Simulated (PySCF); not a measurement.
**HfO: density, localisation and related maps**

```xyz
2

Hf    0.0000    0.0000   -0.1406
O     0.0000    0.0000    1.5814
```

Core potentials replace the inner electrons of Hf.

All numbers below come from PBE0/def2-TZVPPD, non-relativistic Hamiltonian with scalar-relativistic core potentials where named, at a bond length of 1.722 Å (PySCF 2.14.0).

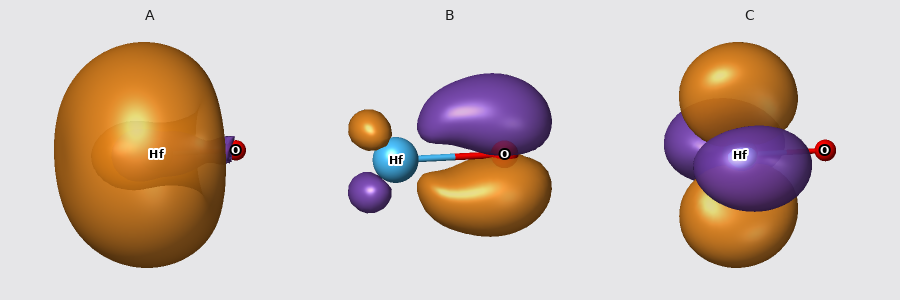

Figure 1. Three frontier orbitals, each drawn at the value that holds 80 % of its norm (orange and purple are the two phases), in no order; of a degenerate pair one member is drawn.

**Name the orbitals and rank them from lowest to highest energy.**

Orbital B: π, occupied, −9.38 eV; mainly on O (75 %).
Orbital A: σ, occupied, −5.79 eV; almost wholly on Hf.
Orbital C: δ, empty, −2.35 eV; almost wholly on Hf.

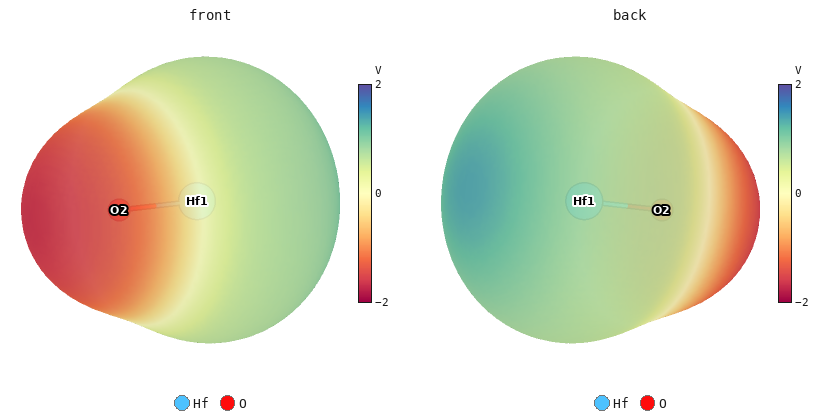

Figure 2. The molecular electrostatic potential painted on the density surface at 0.001 e/bohr³, seen from the front and from behind; the colour scale runs from red (negative) to blue (positive).

**Where is the surface potential most negative and most positive?**

The most negative region (about −1.7 V, or −39 kcal/mol for a unit charge) lies over O2, the most positive (about +1.4 V, or +32 kcal/mol for a unit charge) over Hf1. O2 is a likely acceptor of a hydrogen bond.

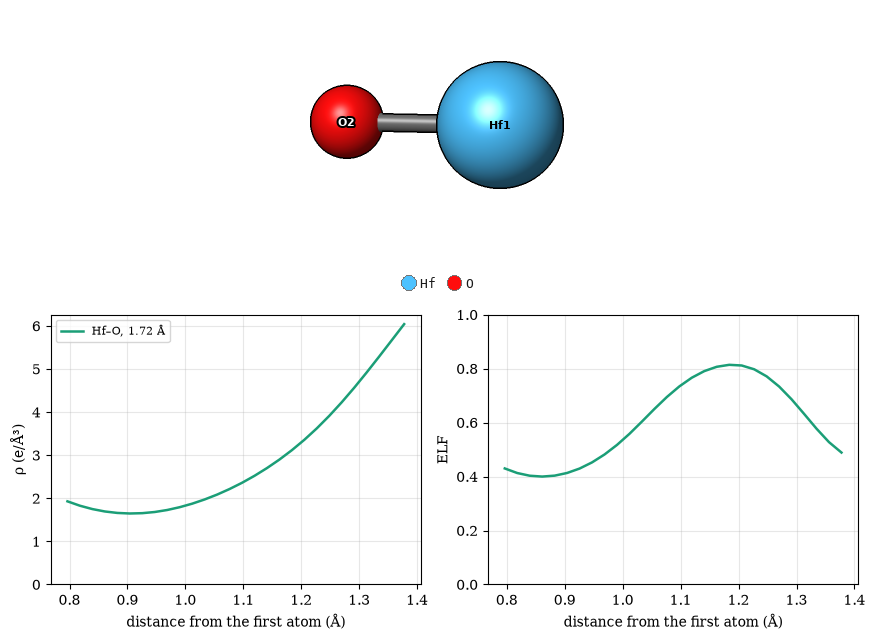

Figure 3. Electron density and electron localisation function along straight lines between neighbouring atoms. The curves leave out the atomic cores. The structure is drawn too.

**What can be read from the curves?**

Hf–O (1.72 Å): ρ is about 1.7 e/Å³ halfway; the ELF peaks at about 0.80 in the valence shell of O, 0.5 Å from its nucleus, and drops to about 0.40 between the two atoms.
